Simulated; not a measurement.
# CdAg: from a guess to a relaxed structure, part 2 of 3

Where does this trial cell of CdAg go when cell and atoms are let free?

DFT PBE, scalar-relativistic, plane waves, PAW.

### 3 Rough relaxation on the coarse mesh

input.yaml

```yaml
crystal:
  lattice:
    - [4.161605, 0.0, 0.0]
    - [0.0, 4.161605, 0.0]
    - [0.0, 0.0, 14.0]
  atoms:
    - { symbol: Cd, position: [0.0, 0.0, 0.5] }
    - { symbol: Ag, position: [0.5, 0.5, 0.5] }
  periodic: [true, true, false]
basis:
  ecutwfc: 420
kpoints:
  mp_grid: { grid: [4, 4, 1] }
hamiltonian:
  xc: pbe
scf:
  occupations: { method: gaussian, width: 0.1 }
  lower_state_search: "off"
output:
  forces: true
  stress: true
  eigenvalues: true
relax:
  adjacent_minimum: "off"
  f_tol: 0.04
  max_steps: 70
  cell: { stress_2d_tol: 0.16 }
```

Run with:

```sh
$ dft run input.yaml --threads 1 --pin off --max-ram 2048MiB --backend cpu --events-out ev --progress --plain --runs-dir out
```

The program printed:

```text
Warning: crystal.periodic: the lattice vector that does not repeat stood 0.000° off the slab's normal, 14.000 Å along it as the deck builds it. The run solves the slab on a vector along the normal, 23.800 Å long, with every atom where it was (on the deck's vector they left 14.00 Å outside them, and the widest stretch free of ions among them is 0.00 Å). A fractional position that the run reports is one of the run's cell, which starts as this one, and not of the deck's: it goes into a deck with that cell's vectors. The slab on that cell runs as it stands in a deck that lists each atom with its symbol and moment, types crystal.periodic and leaves out crystal.checkpoint, crystal.saddle_side, crystal.structure_sha256, crystal.space_group, crystal.setting, crystal.reduce_to_primitive, crystal.supercell, crystal.defects and each atom's wyckoff. Where those keys changed the vectors of the plane, lay the indices of each lattice_plane and lattice_line anew on these rows. Along the normal they count this vector already. An outside_sphere can name other atoms there (type this run's as sites). In the order of the run's atom list the slab is: crystal.lattice: [[4.161605, 0.0, 0.0], [0.0, 4.161605, 0.0], [0.0, 0.0, 23.8]]; position: [0.0, 0.0, 0.2941176470588235]; position: [0.5, 0.5, 0.2941176470588235];
Warning: RAYON_NUM_THREADS=1 ignored (pool sized by the plan → 1); use --threads N
crystal.periodic: the lattice vector that does not repeat stood 0.000° off the slab's normal, 14.000 Å along it as the deck builds it. The run solves the slab on a vector along the normal, 23.800 Å long, with every atom where it was (on the deck's vector they left 14.00 Å outside them, and the widest stretch free of ions among them is 0.00 Å). A fractional position that the run reports is one of the run's cell, which starts as this one, and not of the deck's: it goes into a deck with that cell's vectors. The slab on that cell runs as it stands in a deck that lists each atom with its symbol and moment, types crystal.periodic and leaves out crystal.checkpoint, crystal.saddle_side, crystal.structure_sha256, crystal.space_group, crystal.setting, crystal.reduce_to_primitive, crystal.supercell, crystal.defects and each atom's wyckoff. Where those keys changed the vectors of the plane, lay the indices of each lattice_plane and lattice_line anew on these rows. Along the normal they count this vector already. An outside_sphere can name other atoms there (type this run's as sites). In the order of the run's atom list the slab is: crystal.lattice: [[4.161605, 0.0, 0.0], [0.0, 4.161605, 0.0], [0.0, 0.0, 23.8]]; position: [0.0, 0.0, 0.2941176470588235]; position: [0.5, 0.5, 0.2941176470588235];
Engine: dft, aarch64-unknown-linux-gnu
Pseudopotentials: kind: paw
Pseudopotential: Cd, paw, valence charge 20, recommended cutoff 420 eV (normal), Cd.paw
Pseudopotential: Ag, paw, valence charge 19, recommended cutoff 420 eV (normal), Ag.paw
Functional definition: PBE
  parameter kappa = 0.804
  parameter beta = 0.06672455060314922
  exchange = pbe_x(kappa = kappa, mu = beta*pi^2/3)
  correlation = pbe_c(beta = beta)
Crystal: 2 atoms, lattice volume = 412.191 Å³
Basis set: ecut = 420 eV, 8023 PW (Γ), exchange–correlation on 60×60×320 points (8 copies of the dense FFT grid, shifted against one another)
Bands: 24, of which v1, the nominal top of the filled ones, is band 20 counted from 1 (19 counted from 0)
Symmetry: 16 space group operations
Space group: P4/mmm (ITA 123), of the structure as read, at distance tolerance 7.4e-5 Å
k-points: 6 of 16
Non-local potential: Cd, projectors of the file, l = 0: 3, l = 1: 2, l = 2: 2, l = 3: 1
Non-local potential: Ag, projectors of the file, l = 0: 3, l = 1: 2, l = 2: 2, l = 3: 1
PAW form: soft (Blöchl's): semilocal exchange-correlation on the pseudo side does not see the compensation charge
PAW one-centre angular grid: Cd, 590 points (default); XC on 64 Gauss nodes
PAW one-centre angular grid: Ag, 590 points (default); XC on 64 Gauss nodes
Initial density: superposition of atomic densities (neutral atoms: chi_scale 0, normalization atom), corrected by the library's trained network
Initial wavefunctions: pseudopotential atomic-orbital guess
Functional: x = pbe(κ = 0.804, μ = 0.2195149727645171), c = pbe(β = 0.06672455060314922)
SCF iter   1: F=—  HF=-15843.952580 eV  |F-HF|=—  |Δ(HF+E_count)|=         —  Δρ=8.60e-4  dr2=7.14e-3  ethr=1.77e-3  ⟨swp⟩=11.2  Hψ=877  notcnv=0
preconditioner: auto → LDOS  [insulator: Δε(μ)=0.302 eV  Ē_g=9.041 eV  σ=0.100 eV  W_gap=0.96  n_scr=40 (ndim 8)  ℏωp=8.8 eV  f_vac=0.815  D(μ)=0.22/eV (n_scr^D=2)  ε∞_Penn≈1.9  β→1.0]
SCF iter   2: F=—  HF=-15843.955796 eV  |F-HF|=—  |Δ(HF+E_count)|=   3.22e-3  Δρ=8.79e-4  dr2=3.52e-3  ethr=1.83e-5  ⟨swp⟩=3.0  Hψ=386  notcnv=0  defer=1
SCF iter   3: F=—  HF=-15843.956058 eV  |F-HF|=—  |Δ(HF+E_count)|=   2.62e-4  Δρ=1.03e-3  dr2=3.85e-3  ethr=9.03e-6  ⟨swp⟩=2.7  Hψ=278  notcnv=0  defer=1
SCF iter   4: F=—  HF=-15843.955054 eV  |F-HF|=—  |Δ(HF+E_count)|=   1.00e-3  Δρ=4.84e-5  dr2=7.32e-6  ethr=9.03e-6  ⟨swp⟩=2.5  Hψ=255  notcnv=0  defer=1
SCF iter   5: F=—  HF=-15843.955155 eV  |F-HF|=—  |Δ(HF+E_count)|=   1.01e-4  Δρ=1.74e-5  dr2=7.94e-7  ethr=1.88e-8  ⟨swp⟩=3.7  Hψ=309  notcnv=0  defer=1
SCF iter   6: F=—  HF=-15843.955156 eV  |F-HF|=—  |Δ(HF+E_count)|=   7.60e-7  Δρ=6.76e-6  dr2=1.34e-7  ethr=2.56e-10  ⟨swp⟩=12.5  Hψ=826  notcnv=0
iter 7 did not close the SCF: its close was put off until two iterations running show no level that it waits for move by more than its bar (scf_convergence_deferred on its scf_iter line)
SCF iter   7: F=-15843.955156 eV  HF=-15843.955156 eV  |F-HF|=1.50e-8  |Δ(HF+E_count)|=   6.07e-8  Δρ=3.23e-6  dr2=3.25e-8  ethr=2.56e-10  ⟨swp⟩=7.8  Hψ=638  notcnv=0
SCF iter   8: F=-15843.955156 eV  HF=-15843.955156 eV  |F-HF|=1.45e-9  |Δ(HF+E_count)|=   1.80e-9  Δρ=8.73e-7  dr2=2.54e-9  ethr=8.33e-11  ⟨swp⟩=4.3  Hψ=575  notcnv=0
SCF 1 converged in 8 iterations: F = -15843.955156 eV  dr2 = 2.54e-9
relax step   1: F+E_penalty+E_count = -15843.95515565 eV  Δ(F+E_penalty+E_count) = +0.000e0 eV  max|allowed force component| = 5.029e-29 eV/Å  Δτ_max = 0.0000 Å  P = -2.179 N/m  Ω = 412.191 Å³  fix = [c, alpha, beta]  reactions: c +0.000 N/m  (8 SCF iters, dr2 threshold 1.00e-7 eV, accepted)
Crystal: 2 atoms, lattice volume = 390.193 Å³
Basis set: ecut = 420 eV, 7663 PW (Γ), exchange–correlation on 60×60×320 points (8 copies of the dense FFT grid, shifted against one another)
Initial density: handed on by an earlier stage of this run
Initial wavefunctions: those handed on with the density
iter 1 solved again at ethr=7.55e-5 eV; its pass at ethr=3.10e-3 eV (dr2=2.95e-2 eV) is discarded
SCF iter   1: F=—  HF=-15844.090280 eV  |F-HF|=—  |Δ(HF+E_count)|=         —  Δρ=2.42e-3  dr2=3.07e-2  ethr=7.55e-5  ⟨swp⟩=2.0  Hψ=809  notcnv=0
preconditioner: auto → LDOS  [insulator: Δε(μ)=0.218 eV  Ē_g=9.102 eV  σ=0.100 eV  W_gap=0.88  n_scr=42 (ndim 8)  ℏωp=9.0 eV  f_vac=0.816  D(μ)=0.43/eV (n_scr^D=2)  ε∞_Penn≈2.0  β→1.0]
SCF iter   2: F=—  HF=-15844.092466 eV  |F-HF|=—  |Δ(HF+E_count)|=   2.19e-3  Δρ=3.40e-3  dr2=4.01e-2  ethr=7.55e-5  ⟨swp⟩=2.2  Hψ=287  notcnv=0
SCF iter   3: F=—  HF=-15844.082139 eV  |F-HF|=—  |Δ(HF+E_count)|=   1.03e-2  Δρ=3.47e-4  dr2=5.46e-4  ethr=7.55e-5  ⟨swp⟩=2.8  Hψ=317  notcnv=0
SCF iter   4: F=—  HF=-15844.082026 eV  |F-HF|=—  |Δ(HF+E_count)|=   1.14e-4  Δρ=1.62e-4  dr2=7.99e-5  ethr=1.40e-6  ⟨swp⟩=3.2  Hψ=320  notcnv=0  defer=1
SCF iter   5: F=—  HF=-15844.082081 eV  |F-HF|=—  |Δ(HF+E_count)|=   5.52e-5  Δρ=8.98e-5  dr2=2.70e-5  ethr=2.05e-7  ⟨swp⟩=2.7  Hψ=283  notcnv=0  defer=1
SCF iter   6: F=—  HF=-15844.082073 eV  |F-HF|=—  |Δ(HF+E_count)|=   7.86e-6  Δρ=1.22e-5  dr2=5.98e-7  ethr=6.91e-8  ⟨swp⟩=3.5  Hψ=304  notcnv=0  defer=1
SCF iter   7: F=-15844.082075 eV  HF=-15844.082075 eV  |F-HF|=2.07e-9  |Δ(HF+E_count)|=   1.56e-6  Δρ=3.19e-6  dr2=4.30e-8  ethr=5.13e-10  ⟨swp⟩=11.7  Hψ=799  notcnv=0
SCF 2 converged in 7 iterations: F = -15844.082075 eV  dr2 = 4.30e-8
relax step   2: F+E_penalty+E_count = -15844.08207466 eV  Δ(F+E_penalty+E_count) = -1.269e-1 eV  max|allowed force component| = 7.494e-30 eV/Å  Δτ_max = 0.0000 Å  P = -2.290 N/m  Ω = 390.193 Å³  energy of the carried Pulay correction = +9.456e-4 eV  fix = [c, alpha, beta]  reactions: c +0.000 N/m  (7 SCF iters, dr2 threshold 2.00e-7 eV, accepted)
Crystal: 2 atoms, lattice volume = 352.071 Å³
Basis set: ecut = 420 eV, 6903 PW (Γ), exchange–correlation on 60×60×320 points (8 copies of the dense FFT grid, shifted against one another)
iter 1 solved again at ethr=7.84e-5 eV; its pass at ethr=3.10e-3 eV (dr2=3.06e-2 eV) is discarded
SCF iter   1: F=—  HF=-15844.243259 eV  |F-HF|=—  |Δ(HF+E_count)|=         —  Δρ=2.80e-3  dr2=3.13e-2  ethr=7.84e-5  ⟨swp⟩=2.8  Hψ=949  notcnv=0
preconditioner: auto → Resta (q_TF=auto, 1.891 Å⁻¹)  ε∞=2.0  [insulator: Δε(μ)=0.893 eV  Ē_g=9.546 eV  σ=0.100 eV  W_gap=1.00  n_scr=42 (ndim 8)  ℏωp=9.5 eV  f_vac=0.814  D(μ)=0.00/eV (n_scr^D=0)  ε∞_Penn≈2.0  vacuum switching on, ρ_ref=6.6e-3 e/Å³]
SCF iter   2: F=—  HF=-15844.236273 eV  |F-HF|=—  |Δ(HF+E_count)|=   6.99e-3  Δρ=1.32e-3  dr2=4.19e-3  ethr=7.84e-5  ⟨swp⟩=2.5  Hψ=249  notcnv=0
SCF iter   3: F=—  HF=-15844.235243 eV  |F-HF|=—  |Δ(HF+E_count)|=   1.03e-3  Δρ=4.64e-4  dr2=6.55e-4  ethr=1.08e-5  ⟨swp⟩=2.8  Hψ=259  notcnv=0
SCF iter   4: F=—  HF=-15844.235140 eV  |F-HF|=—  |Δ(HF+E_count)|=   1.04e-4  Δρ=1.64e-4  dr2=8.89e-5  ethr=1.68e-6  ⟨swp⟩=3.0  Hψ=259  notcnv=0
SCF iter   5: F=—  HF=-15844.235213 eV  |F-HF|=—  |Δ(HF+E_count)|=   7.33e-5  Δρ=2.66e-5  dr2=3.09e-6  ethr=2.28e-7  ⟨swp⟩=3.2  Hψ=272  notcnv=0
SCF iter   6: F=—  HF=-15844.235214 eV  |F-HF|=—  |Δ(HF+E_count)|=   1.40e-6  Δρ=9.89e-6  dr2=2.32e-7  ethr=7.92e-9  ⟨swp⟩=3.0  Hψ=301  notcnv=0
SCF iter   7: F=-15844.235214 eV  HF=-15844.235214 eV  |F-HF|=4.06e-9  |Δ(HF+E_count)|=   1.68e-8  Δρ=1.16e-6  dr2=4.37e-9  ethr=5.13e-10  ⟨swp⟩=9.7  Hψ=741  notcnv=0
SCF 3 converged in 7 iterations: F = -15844.235214 eV  dr2 = 4.37e-9
relax step   3: F+E_penalty+E_count = -15844.23521445 eV  Δ(F+E_penalty+E_count) = -1.531e-1 eV  max|allowed force component| = 0.000e0 eV/Å  Δτ_max = 0.0000 Å  P = -0.210 N/m  Ω = 352.071 Å³  energy of the carried Pulay correction = +2.814e-3 eV  fix = [c, alpha, beta]  reactions: c +0.000 N/m  (7 SCF iters, dr2 threshold 2.00e-7 eV, accepted)
Crystal: 2 atoms, lattice volume = 348.527 Å³
Basis set: ecut = 420 eV, 6791 PW (Γ), exchange–correlation on 60×60×320 points (8 copies of the dense FFT grid, shifted against one another)
iter 1 solved again at ethr=8.27e-7 eV; its pass at ethr=3.10e-3 eV (dr2=3.23e-4 eV) is discarded
SCF iter   1: F=—  HF=-15844.235813 eV  |F-HF|=—  |Δ(HF+E_count)|=         —  Δρ=2.65e-4  dr2=2.89e-4  ethr=8.27e-7  ⟨swp⟩=3.3  Hψ=822  notcnv=0
preconditioner: auto → Resta (q_TF=auto, 1.894 Å⁻¹)  ε∞=2.0  [insulator: Δε(μ)=0.902 eV  Ē_g=9.660 eV  σ=0.100 eV  W_gap=1.00  n_scr=42 (ndim 8)  ℏωp=9.5 eV  f_vac=0.815  D(μ)=0.00/eV (n_scr^D=0)  ε∞_Penn≈2.0  vacuum switching on, ρ_ref=6.8e-3 e/Å³]
SCF iter   2: F=—  HF=-15844.235751 eV  |F-HF|=—  |Δ(HF+E_count)|=   6.26e-5  Δρ=1.33e-4  dr2=4.44e-5  ethr=7.40e-7  ⟨swp⟩=2.3  Hψ=248  notcnv=0
SCF iter   3: F=—  HF=-15844.235813 eV  |F-HF|=—  |Δ(HF+E_count)|=   6.21e-5  Δρ=4.74e-5  dr2=8.58e-6  ethr=1.14e-7  ⟨swp⟩=2.5  Hψ=241  notcnv=0
SCF iter   4: F=—  HF=-15844.235812 eV  |F-HF|=—  |Δ(HF+E_count)|=   1.21e-6  Δρ=1.87e-5  dr2=1.15e-6  ethr=2.20e-8  ⟨swp⟩=3.2  Hψ=237  notcnv=0
SCF iter   5: F=-15844.235811 eV  HF=-15844.235811 eV  |F-HF|=2.51e-8  |Δ(HF+E_count)|=   2.35e-7  Δρ=3.09e-6  dr2=4.26e-8  ethr=2.84e-10  ⟨swp⟩=7.0  Hψ=921  notcnv=0
SCF 4 converged in 5 iterations: F = -15844.235811 eV  dr2 = 4.26e-8
relax step   4: F+E_penalty+E_count = -15844.23581134 eV  Δ(F+E_penalty+E_count) = -5.969e-4 eV  max|allowed force component| = 1.972e-31 eV/Å  Δτ_max = 0.0000 Å  P = +0.128 N/m  Ω = 348.527 Å³  energy of the carried Pulay correction = +3.005e-3 eV  fix = [c, alpha, beta]  reactions: c +0.000 N/m  (5 SCF iters, dr2 threshold 1.11e-7 eV, accepted)
Basis set: ecut = 420 eV, 6791 PW (Γ), exchange–correlation on 54×54×320 points (8 copies of the dense FFT grid, shifted against one another)
Initial wavefunctions: pseudopotential atomic-orbital guess (no wavefunctions were taken with the density)
iter 1 solved again at ethr=1.17e-6 eV; its pass at ethr=3.10e-3 eV (dr2=4.57e-4 eV) is discarded
SCF iter   1: F=—  HF=-15844.233207 eV  |F-HF|=—  |Δ(HF+E_count)|=         —  Δρ=1.58e-4  dr2=1.33e-5  ethr=1.17e-6  ⟨swp⟩=5.0  Hψ=1410  notcnv=0
preconditioner: auto → Resta (q_TF=auto, 1.894 Å⁻¹)  ε∞=2.0  [insulator: Δε(μ)=0.901 eV  Ē_g=9.668 eV  σ=0.100 eV  W_gap=1.00  n_scr=42 (ndim 8)  ℏωp=9.5 eV  f_vac=0.815  D(μ)=0.00/eV (n_scr^D=0)  ε∞_Penn≈2.0  vacuum switching on, ρ_ref=6.8e-3 e/Å³]
SCF iter   2: F=—  HF=-15844.233193 eV  |F-HF|=—  |Δ(HF+E_count)|=   1.44e-5  Δρ=7.48e-5  dr2=4.32e-6  ethr=3.41e-8  ⟨swp⟩=3.2  Hψ=333  notcnv=0
SCF iter   3: F=—  HF=-15844.233184 eV  |F-HF|=—  |Δ(HF+E_count)|=   8.76e-6  Δρ=2.78e-5  dr2=6.26e-7  ethr=1.11e-8  ⟨swp⟩=2.5  Hψ=212  notcnv=0
SCF iter   4: F=—  HF=-15844.233044 eV  |F-HF|=—  |Δ(HF+E_count)|=   1.40e-4  Δρ=6.81e-6  dr2=1.12e-7  ethr=1.61e-9  ⟨swp⟩=3.2  Hψ=298  notcnv=0
SCF iter   5: F=—  HF=-15844.233044 eV  |F-HF|=—  |Δ(HF+E_count)|=   2.17e-8  Δρ=2.08e-6  dr2=4.71e-9  ethr=2.88e-10  ⟨swp⟩=3.5  Hψ=324  notcnv=0
SCF iter   6: F=—  HF=-15844.233044 eV  |F-HF|=—  |Δ(HF+E_count)|=   7.45e-9  Δρ=5.45e-7  dr2=7.37e-10  ethr=1.21e-11  ⟨swp⟩=2.8  Hψ=301  notcnv=0
SCF iter   7: F=-15844.233044 eV  HF=-15844.233044 eV  |F-HF|=8.91e-11  |Δ(HF+E_count)|=  1.55e-10  Δρ=1.09e-7  dr2=2.95e-11  ethr=1.00e-12  ⟨swp⟩=9.0  Hψ=745  notcnv=0
the search or the solves at the SCF's close seem to have found levels that the self-consistency loop had missed (the run counts 1). By its estimate they hold under 1e-12 electrons; where the run keeps them, the occupations were computed again with them
SCF 5 converged in 7 iterations: F = -15844.233044 eV  dr2 = 2.95e-11
relax step   5: F+E_penalty+E_count = -15844.23304427 eV  Δ(F+E_penalty+E_count) = +2.767e-3 eV  max|allowed force component| = 3.155e-30 eV/Å  Δτ_max = 0.0000 Å  P = +0.118 N/m  Ω = 348.527 Å³  fix = [c, alpha, beta]  reactions: c +0.000 N/m  stress off target by 1.18e-1 N/m on what of the cell is left free  SCF on the basis re-selected at this cell (its energy is not comparable with the rows above)  (7 SCF iters)
basis re-selected at this cell: Δ(F+E_penalty+E_count) = +2.767e-3 eV, ΔP = -0.009 N/m vs the last step (what re-selecting the basis moved, of the pressure what is left beyond the Pulay correction that the steps carried, after the strain that the cell walked since its last selection, with what the two solves' SCF thresholds leave and, on support functions, any second-order correction that the steps lacked; it is no measure of the basis error at this ecutwfc). The dense FFT grid was sized anew with the basis: this SCF ran on 27×27×160 points, the steps before it on 30×30×160, so part of this shift can come from that change (see relax.cell in the input reference). This SCF's stress stands 1.18e-1 N/m from its target on what of the cell is left free (relax.cell.stress_2d_tol is 1.60e-1 N/m) and its largest allowed force component is 3.16e-30 eV/Å (relax.f_tol is 4.00e-2 eV/Å): within both
SCF converged after 7 iterations
Free energy (F): -15844.233044 eV
Harris-Foulkes:  -15844.233044 eV  (|F-HF|=8.91e-11)
Internal energy: -15844.233044 eV  (E = F + TS)
E sigma→0 (E₀):  -15844.233044 eV
Fermi energy:    -3.504324 eV
--- Per-component energies (eV) ---
  E_band       = -1399.696961
  E_kinetic    = 1031.978205
  E_local      = -56273.089979  (includes V_loc(G=0)·N_el)
  E_nonlocal   = 111.828275
  E_hartree    = 27567.842142
  E_xc         = -360.639840
  E_vxc        = -455.050235  (∫ρ·V_xc dr)
  E_paw        = -7984.591369  (= ΣΔE_a)
  E_vpaw       = -951.048258  (= ΣTr[D̂ρ^β])
  E_aug_tail   = 0.000329  (compensation charges beyond the density's cutoff)
  E_ewald      = 20062.439191
  E_smearing   = -0.000000  (= −TS)
  E_closure    = -0.000000  (closes the sum)
  Σ components = -15844.233044   (vs F -15844.233044, Δ=0.00e0)
--- Forces (eV/Å), atoms counted from 1 ---
  atom   1  Cd     0.00000000    -0.00000000     0.00000000
  atom   2  Ag     0.00000000     0.00000000     0.00000000
  max |Σ_I F_I| component: 6.31e-30 eV/Å
--- 2D stress c σ (N/m, compression-positive) ---
        0.118481       0.000000       0.000000
        0.000000       0.118481       0.000000
        0.000000       0.000000       0.000000
  P = ½ c Tr σ = 0.1185 N/m
--- Band table (eV; the first three rows and the last of 6) ---
  k-point 0: bands = ["-106.6958", "-96.0291", "-67.7752", "-67.7343", "-67.7343", "-59.5572", "-59.5572", "-59.4168", "-13.0506", "-12.9523", "-12.8927", "-12.5429", "-12.5429", "-9.9263", "-8.3279", "-8.1298", "-8.1298", "-7.8394", "-7.7422", "-3.9473", "-0.4919 (-0.4987°)", "-0.0028", "0.5257", "0.5257"]
  k-point 1: bands = ["-106.6958", "-96.0291", "-67.7752", "-67.7346", "-67.7341", "-59.5587", "-59.5576", "-59.4167", "-12.8915", "-12.8162", "-12.6984", "-12.5746", "-12.5203", "-9.4202", "-8.3923", "-8.3277", "-8.2961", "-8.1632", "-7.7843", "-3.0463", "-2.9585", "0.1297 (0.1234°)", "0.6558", "1.3499"]
  k-point 2: bands = ["-106.6957", "-96.0291", "-67.7751", "-67.7349", "-67.7339", "-59.5602", "-59.5580", "-59.4167", "-12.7073", "-12.7058", "-12.6060", "-12.4973", "-12.4699", "-8.9392", "-8.8179", "-8.4954", "-8.1969", "-8.1828", "-7.0888", "-5.9715", "-0.8661", "-0.6236", "1.9561", "2.0504"]
  k-point 5: bands = ["-106.6957", "-96.0291", "-67.7751", "-67.7354", "-67.7354", "-59.5589", "-59.5589", "-59.4165", "-13.0351", "-12.6712", "-12.6580", "-12.6580", "-12.3575", "-9.4076", "-8.2214", "-8.2214", "-8.1085", "-7.9958", "-4.0177", "-4.0177", "-2.7553", "-2.2109", "0.3475", "1.2251"]
  ° read free of the cell's end (the report's vacuum.weakly_bound_levels)
--- Relaxed structure (4 steps of the walk, 4 accepted, 1 SCFs on fresh bases) ---
  F+E_penalty+E_count = -15844.23304427 eV   max|allowed force component| = 3.155e-30 eV/Å   (the final SCF, on the basis selected at the relaxed cell)
  cell:  # Å, volume = 348.5274 Å³
    - [3.8267491705377137, -6.46179291608533e-34, 0.0]
    - [-6.46179291608533e-34, 3.8267491705377137, 0.0]
    - [0.0, 0.0, 23.8]
  atoms:
    - { symbol: Cd, position: [-5.2612606206199934e-48, -5.2612606206199934e-48, 0.2941176470588235] }
    - { symbol: Ag, position: [0.5, 0.5, 0.2941176470588235] }
```

It took 21 s on 1 thread of Arm Neoverse V1, shared host; peak memory 0.5 GiB.

Relaxation path:

| step | energy from step 1 (eV/cell) | largest force component (eV/Å) | area (Å²) |
| --- | --- | --- | --- |
| 1 | 0.0000 | 0.0000 | 17.319 |
| 2 | -0.1269 | 0.0000 | 16.395 |
| 3 | -0.2801 | 0.0000 | 14.793 |
| 4 | -0.2807 | 0.0000 | 14.644 |
| 5 | -0.2779 | 0.0000 | 14.644 |

Step 1 is the start. The plane-wave basis is chosen anew at step 5, where the geometry repeats and the energy can jump. The program itself set the box along c to 23.8 Å, to cut off the images.

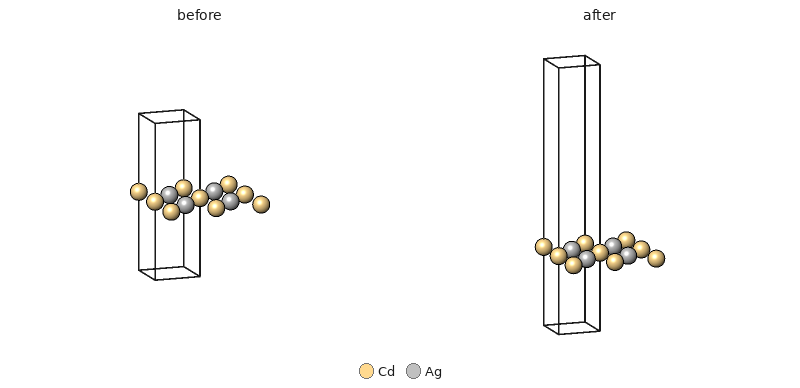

The sheet before (left) and after (right) the relaxation, at one scale.

|  | before | after |
| --- | --- | --- |
| a (Å) | 4.162 | 3.827 |
| b (Å) | 4.162 | 3.827 |
| γ (°) | 90.0 | 90.0 |
| area (Å²/atom) | 8.66 | 7.32 |
| thickness between outermost nuclei (Å) | 0.00 | 0.00 |
| shortest distance (Å) | 2.943 | 2.706 |
| layer group | p4/mmm (No. 61) | p4/mmm (No. 61) |

(Part 2 of 3 ends here.)
